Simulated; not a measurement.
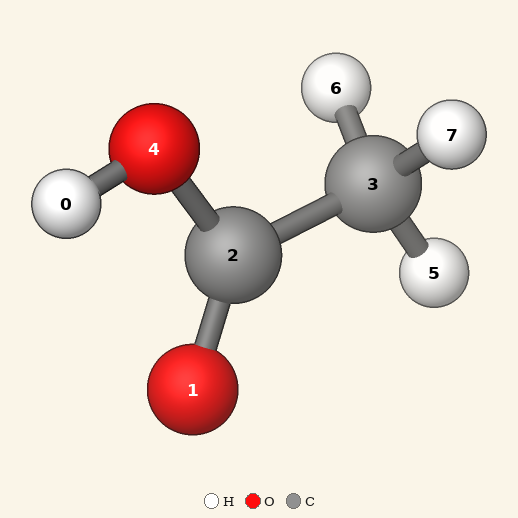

Starting geometry of the run. Atoms are numbered from 0, in the order of the input.

Input:

```yaml
crystal:
  periodic: [false, false, false]
  atoms:
    - {symbol: H, position_ang: [-1.018652, -1.020236, -1.711811]}
    - {symbol: O, position_ang: [0.849369, 0.236896, -1.463895]}
    - {symbol: C, position_ang: [0.102116, -0.055594, -0.571519]}
    - {symbol: C, position_ang: [0.247684, 0.342791, 0.862237]}
    - {symbol: O, position_ang: [-0.997690, -0.806940, -0.768394]}
    - {symbol: H, position_ang: [1.143282, 0.945844, 0.984294]}
    - {symbol: H, position_ang: [-0.631819, 0.906074, 1.179869]}
    - {symbol: H, position_ang: [0.305609, -0.548938, 1.489221]}
basis:
  gaussian: {orbitals: def2-TZVP}
hamiltonian: {xc: pbe0, dispersion: d4}
phonons: {temperatures: {t_min: 298.15, t_max: 900, t_step: 200}}
```

Result (its end):

```
mean field -6229.53112329 eV, -228.9310462532 hartree, gradient 1.3e-6 eV, S^2 0.000000; 0 other end points of the search recorded, 0 dependent functions left out
the calculation of the forces begins
reference -6229.53114656 eV, -228.9310471081 hartree; 16, 16 occupied and 132, 132 virtual orbitals, 838 factors
Total energy: -6229.61730332 eV, -228.9342133106 hartree
Atom 0 at    -1.018652    -1.020236    -1.711811 Å, force     0.000815    -0.000163     0.000273 eV/Å
Atom 1 at     0.849369     0.236896    -1.463895 Å, force    -0.000059     0.000847     0.000277 eV/Å
Atom 2 at     0.102116    -0.055594    -0.571519 Å, force    -0.000855    -0.002859    -0.002077 eV/Å
Atom 3 at     0.247684     0.342791     0.862237 Å, force    -0.000497     0.001280     0.000974 eV/Å
Atom 4 at    -0.997690    -0.806940    -0.768394 Å, force    -0.000038     0.001327     0.000228 eV/Å
Atom 5 at     1.143282     0.945844     0.984294 Å, force    -0.000191    -0.000314     0.000033 eV/Å
Atom 6 at    -0.631819     0.906074     1.179869 Å, force     0.000798    -0.000427     0.000332 eV/Å
Atom 7 at     0.305609    -0.548938     1.489221 Å, force     0.000026     0.000310    -0.000040 eV/Å
Dipole moment:    -0.237883    -0.099157     0.254544 e Å
Vibrations: 74.13 424.60 550.58 591.55 677.42 882.34 1000.45 1065.71 1217.02 1345.78 1414.73 1461.74 1468.14 1855.07 3074.66 3144.14 3193.70 3786.80 cm⁻¹, zero-point energy 1.687956 eV
```

The PBE0-D4/def2-TZVP vibrational analysis behind this (8 atoms in its input) took 76 s on 2 threads (processor not recorded). The program was a development build.
